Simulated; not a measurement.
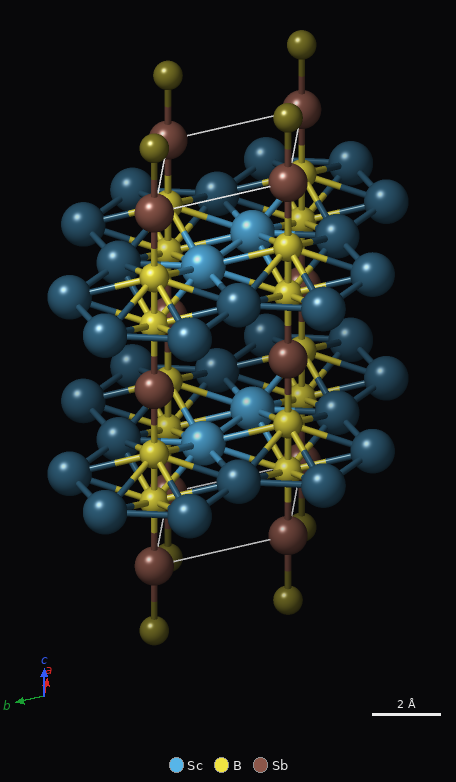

**Figure 1.** The input geometry (ball-and-stick view of the cell of the calculation, seen at an oblique angle; neighbours outside the cell are drawn fainter). Near neighbours in the crystal (not all of them lie inside the picture): Sc has 6 B at 2.64 Å and 3 Sc at 2.52 Å; B has 1 B at 1.61 Å, 1 Sb at 2.21 Å and 6 Sc at 2.64 Å; Sb has 2 B at 2.21 Å.

**Sc$_{2}$SbB$_{2}$: single-point calculation**

The run: single-point calculation of Sc$_{2}$SbB$_{2}$ (10 atoms in the cell). Method and program: DFT PBE, scalar-relativistic, plane waves, PAW, no spin polarisation.

The structure was made by a generator, so it may or may not be a known phase. Figures and captions count atoms from 1; the log counts them from 0 in places.

## Input file
```yaml
crystal:
  lattice:
    - [4.3595984799, 0.0, 0.0]
    - [-2.1797992399, 3.7755230339, 0.0]
    - [0.0, 0.0, 12.0558854162]
  atoms:
    - { symbol: Sc, position: [0.3333333333, 0.6666666667, 0.25] }
    - { symbol: Sc, position: [0.3333333333, 0.6666666667, 0.75] }
    - { symbol: Sc, position: [0.6666666667, 0.3333333333, 0.25] }
    - { symbol: Sc, position: [0.6666666667, 0.3333333333, 0.75] }
    - { symbol: B, position: [0.0, 1.0, 0.3169459439] }
    - { symbol: B, position: [0.0, 1.0, 0.8169459439] }
    - { symbol: B, position: [0.0, 1.0, 0.1830540561] }
    - { symbol: B, position: [0.0, 0.0, 0.6830540561] }
    - { symbol: Sb, position: [0.0, 1.0, 0.5] }
    - { symbol: Sb, position: [0.0, 1.0, 0.0] }
basis:
  ecutwfc: 420
kpoints:
  mp_grid: { grid: [6, 6, 2] }
hamiltonian:
  xc: pbe
scf:
  occupations: { method: gaussian, width: 0.2 }
  lower_state_search: "off"
output:
  forces: true
  stress: true
  eigenvalues: true
```

Launched with:
```bash
dft run input.yaml --threads 1 --pin off --max-ram 2560MiB --backend cpu --events-out ev --progress --plain --runs-dir out
```

## Log
```
Engine: dft, aarch64-unknown-linux-gnu
Pseudopotentials: kind: paw
Pseudopotential: Sc, paw, valence charge 11, recommended cutoff 420 eV (normal), Sc.paw
Pseudopotential: B, paw, valence charge 3, recommended cutoff 420 eV (normal), B.paw
Pseudopotential: Sb, paw, valence charge 15, recommended cutoff 420 eV (normal), Sb.paw
Functional definition: PBE
  parameter kappa = 0.804
  parameter beta = 0.06672455060314922
  exchange = pbe_x(kappa = kappa, mu = beta*pi^2/3)
  correlation = pbe_c(beta = beta)
Crystal: 10 atoms, lattice volume = 198.437 Å³
Basis set: ecut = 420 eV, 3887 PW (Γ), exchange–correlation on 60×60×162 points (8 copies of the dense FFT grid, shifted against one another)
Bands: 53, of which v1, the nominal top of the filled ones, is band 43 counted from 1 (42 counted from 0)
Symmetry: 48 space group operations
Space group: P6/mmm (ITA 191), of the structure as read, at distance tolerance 5.8e-5 Å
k-points: 14 of 72
Non-local potential: Sc, projectors of the file, l = 0: 3, l = 1: 2, l = 2: 3, l = 3: 1
Non-local potential: B, projectors of the file, l = 0: 2, l = 1: 2, l = 2: 1
Non-local potential: Sb, projectors of the file, l = 0: 2, l = 1: 2, l = 2: 2, l = 3: 2
PAW form: soft (Blöchl's): semilocal exchange-correlation on the pseudo side does not see the compensation charge
PAW one-centre angular grid: Sc, 590 points (default); XC on 64 Gauss nodes
PAW one-centre angular grid: B, 110 points (default); XC on 64 Gauss nodes
PAW one-centre angular grid: Sb, 590 points (default); XC on 64 Gauss nodes
Initial density: superposition of atomic densities (neutral atoms: chi_scale 0, normalization atom), corrected by the library's trained network
Initial wavefunctions: pseudopotential atomic-orbital guess
Functional: x = pbe(κ = 0.804, μ = 0.2195149727645171), c = pbe(β = 0.06672455060314922)
SCF iter   1: F=—  HF=-22129.690774 eV  |F-HF|=—  |Δ(HF+E_count)|=         —  Δρ=5.23e-3  dr2=6.06e-2  ethr=1.77e-3  ⟨swp⟩=6.1  Hψ=2785  notcnv=0
preconditioner: auto → Kerker (q_TF=auto, 2.373 Å⁻¹)  [metal: Δε(μ)=0.120 eV  Ē_g=5.371 eV  σ=0.200 eV  W_gap=0.33  n_scr=50 (ndim 8)  ℏωp=15.4 eV  f_vac=0.000  D(μ)=6.86/eV (n_scr^D=50)]
SCF iter   2: F=—  HF=-22129.688736 eV  |F-HF|=—  |Δ(HF+E_count)|=   2.04e-3  Δρ=2.91e-3  dr2=1.88e-2  ethr=7.05e-5  ⟨swp⟩=1.6  Hψ=872  notcnv=0
SCF iter   3: F=—  HF=-22129.689422 eV  |F-HF|=—  |Δ(HF+E_count)|=   6.86e-4  Δρ=6.83e-4  dr2=1.85e-3  ethr=2.18e-5  ⟨swp⟩=2.0  Hψ=937  notcnv=0
SCF iter   4: F=—  HF=-22129.689585 eV  |F-HF|=—  |Δ(HF+E_count)|=   1.63e-4  Δρ=2.35e-4  dr2=2.36e-4  ethr=2.15e-6  ⟨swp⟩=2.1  Hψ=969  notcnv=0
SCF iter   5: F=—  HF=-22129.689659 eV  |F-HF|=—  |Δ(HF+E_count)|=   7.43e-5  Δρ=7.08e-5  dr2=1.80e-5  ethr=2.74e-7  ⟨swp⟩=2.0  Hψ=851  notcnv=0
SCF iter   6: F=—  HF=-22129.689925 eV  |F-HF|=—  |Δ(HF+E_count)|=   2.65e-4  Δρ=2.00e-5  dr2=1.33e-6  ethr=2.09e-8  ⟨swp⟩=2.0  Hψ=971  notcnv=0
SCF iter   7: F=—  HF=-22129.689925 eV  |F-HF|=—  |Δ(HF+E_count)|=   8.99e-7  Δρ=7.47e-6  dr2=1.76e-7  ethr=1.55e-9  ⟨swp⟩=2.4  Hψ=1262  notcnv=0
SCF iter   8: F=-22129.689926 eV  HF=-22129.689926 eV  |F-HF|=1.71e-9  |Δ(HF+E_count)|=   3.75e-8  Δρ=2.53e-6  dr2=2.53e-8  ethr=1.16e-10  ⟨swp⟩=9.1  Hψ=2751  notcnv=0
SCF 1 converged in 8 iterations: F = -22129.689926 eV  dr2 = 2.53e-8
  greatest PAW one-centre occupation: 0.998 electrons in one spin orbital (limit 2), on the Sc atom at site 3 (counted from 0), in its partial waves of l = 0
```

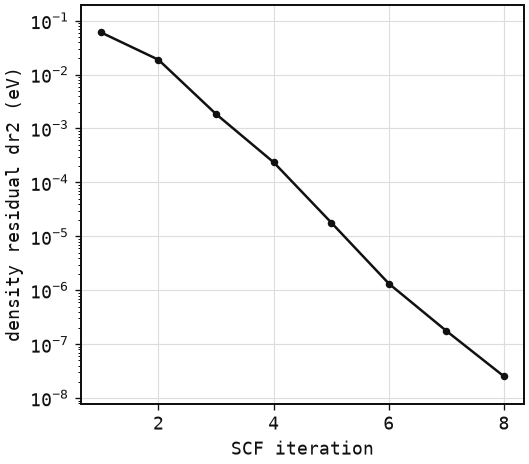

**Figure 2.** Convergence of the self-consistent field: density residual dr2 against the SCF iteration. The residual falls at every step.

```
SCF converged after 8 iterations
Free energy (F): -22129.689926 eV
Harris-Foulkes:  -22129.689926 eV  (|F-HF|=1.71e-9)
Internal energy: -22129.555291 eV  (E = F + TS)
E sigma→0 (E₀):  -22129.622608 eV
Entropy (-TS):   -0.134635 eV (-13.463 meV/atom)
Fermi energy:    8.835128 eV
--- Per-component energies (eV) ---
  E_band       = -1043.286435
  E_kinetic    = 1657.031165
  E_local      = -7671.924198  (includes V_loc(G=0)·N_el)
  E_nonlocal   = 1116.766343
  E_hartree    = 3094.588928
  E_xc         = -822.019896
  E_vxc        = -860.961761  (∫ρ·V_xc dr)
  E_paw        = -13292.894997  (= ΣΔE_a)
  E_vpaw       = -1473.365597  (= ΣTr[D̂ρ^β])
  E_aug_tail   = 0.000029  (compensation charges beyond the density's cutoff)
  E_ewald      = -6211.102665
  E_smearing   = -0.134635  (= −TS)
  E_closure    = 0.000000  (closes the sum)
  Σ components = -22129.689926   (vs F -22129.689926, Δ=0.00e0)
--- Forces (eV/Å), atoms counted from 1 ---
  atom   1  Sc     0.00000000    -0.00000000     0.00000000
  atom   2  Sc     0.00000000    -0.00000000     0.00000000
  atom   3  Sc    -0.00000000     0.00000000     0.00000000
  atom   4  Sc    -0.00000000     0.00000000     0.00000000
  atom   5  B      0.00000000     0.00000000    -0.12633209
  atom   6  B      0.00000000    -0.00000000    -0.12633209
  atom   7  B      0.00000000    -0.00000000     0.12633209
  atom   8  B      0.00000000     0.00000000     0.12633209
  atom   9  Sb     0.00000000     0.00000000     0.00000000
  atom  10  Sb     0.00000000     0.00000000     0.00000000
  max |Σ_I F_I| component: 3.24e-17 eV/Å
--- Stress (GPa, compression-positive) ---
       -0.258831       0.000000       0.000000
       -0.000000      -0.258831       0.000000
        0.000000       0.000000       2.403366
  P = ⅓ Tr σ = 0.6286 GPa (6.286 kbar)
--- Band table (eV; the first three rows and the last of 14) ---
  k-point 0: bands = ["-40.8609", "-40.8609", "-40.3532", "-40.3532", "-20.4225", "-20.4223", "-20.3719", "-20.3719", "-20.3718", "-20.3718", "-20.3427", "-20.3427", "-20.3426", "-20.3426", "-20.0142", "-20.0142", "-20.0141", "-20.0141", "-19.4065", "-19.4065", "-19.0186", "-19.0186", "-18.8199", "-18.8199", "-18.8198", "-18.8198", "-2.3551", "-1.6947", "-1.2614", "0.2801", "2.1988", "4.1081", "5.2890", "5.2890", "5.5130", "5.5130", "7.6428", "8.0297", "8.0297", "9.1308", "9.1308", "9.1885", "9.1885", "9.2695", "9.6365", "9.6365", "9.7921", "9.7921", "10.2276", "10.2881", "10.2954", "10.2954", "10.3135"]
  k-point 1: bands = ["-40.8609", "-40.8609", "-40.3532", "-40.3532", "-20.4224", "-20.4224", "-20.3719", "-20.3719", "-20.3719", "-20.3719", "-20.3427", "-20.3427", "-20.3427", "-20.3427", "-20.0142", "-20.0142", "-20.0142", "-20.0142", "-19.4065", "-19.4065", "-19.0186", "-19.0186", "-18.8199", "-18.8199", "-18.8199", "-18.8199", "-2.1458", "-2.1458", "-0.4738", "-0.4738", "3.1645", "3.1645", "5.3916", "5.3916", "5.3916", "5.3916", "8.5371", "8.5371", "8.5371", "8.5371", "8.6456", "8.6456", "9.1591", "9.1591", "9.1591", "9.1591", "10.0328", "10.0328", "10.3048", "10.3048", "10.3048", "10.3048", "10.9999"]
  k-point 2: bands = ["-40.8319", "-40.8319", "-40.3843", "-40.3843", "-20.4220", "-20.4220", "-20.3719", "-20.3718", "-20.3711", "-20.3710", "-20.3431", "-20.3430", "-20.3430", "-20.3427", "-20.0493", "-20.0491", "-19.9624", "-19.9623", "-19.3838", "-19.3836", "-19.0416", "-19.0416", "-18.8765", "-18.8765", "-18.7797", "-18.7797", "-2.2100", "-1.5909", "-1.0967", "0.4167", "2.2382", "4.1998", "4.8499", "5.1611", "5.3829", "5.6347", "6.9508", "7.4725", "7.6751", "8.2749", "8.3891", "8.4782", "9.3660", "9.4208", "9.6717", "9.7254", "9.9319", "10.1042", "10.1478", "10.1757", "10.4544", "10.6736", "10.6916"]
  k-point 13: bands = ["-40.6118", "-40.6118", "-40.6118", "-40.6118", "-20.4213", "-20.4213", "-20.3700", "-20.3700", "-20.3700", "-20.3700", "-20.3436", "-20.3436", "-20.3436", "-20.3436", "-20.2192", "-20.2192", "-19.4212", "-19.4212", "-19.4212", "-19.4212", "-19.2130", "-19.2130", "-19.2130", "-19.2130", "-18.6028", "-18.6028", "-1.5156", "-1.5156", "0.0392", "0.0392", "3.4204", "3.4204", "5.0238", "5.0238", "5.0238", "5.0238", "6.7515", "6.7515", "6.7515", "6.7515", "8.1794", "8.1794", "9.0750", "9.0750", "9.1335", "9.1335", "9.1335", "9.1335", "9.3508", "9.3508", "9.3508", "9.3508", "11.0199"]
```

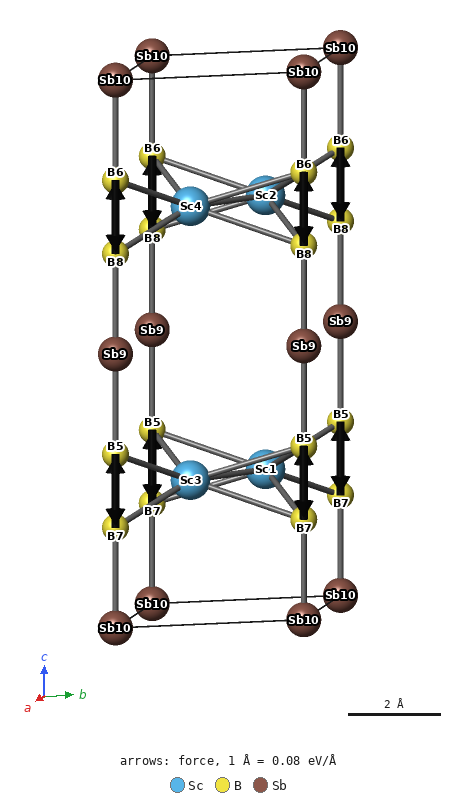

**Figure 3.** Forces on the atoms as black arrows (ball-and-stick view of the cell of the calculation, seen slightly off an axis; atoms are numbered from 1 in the order of the input). The largest act on all 4 B atoms (0.13 eV/Å). The geometry is not a stationary point of this energy.

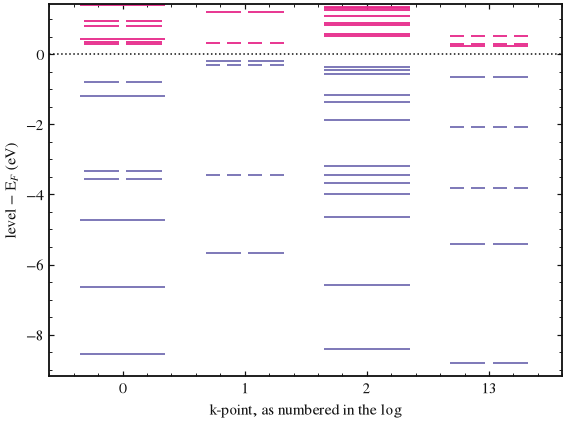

**Figure 4.** Kohn–Sham levels near the Fermi level (dotted) at the few k-points that the log prints; levels within 0.02 eV of each other stand side by side. The system is metallic on the full mesh.

## Summary

```tsv
quantity	value
outcome	converged
space group (tolerance 0.01 Å)	P6/mmm (191)
electrons treated	86
free energy	−22129.6899 eV
Fermi energy	8.835 eV
gap on the k-point mesh	none (metallic)
pressure	0.63 GPa
largest force (length of the vector)	0.126 eV/Å
hardware	1 thread of Arm Neoverse V2, 240 GiB of memory available, shared host
wall time	9.9 s
peak memory	0.48 GiB
```
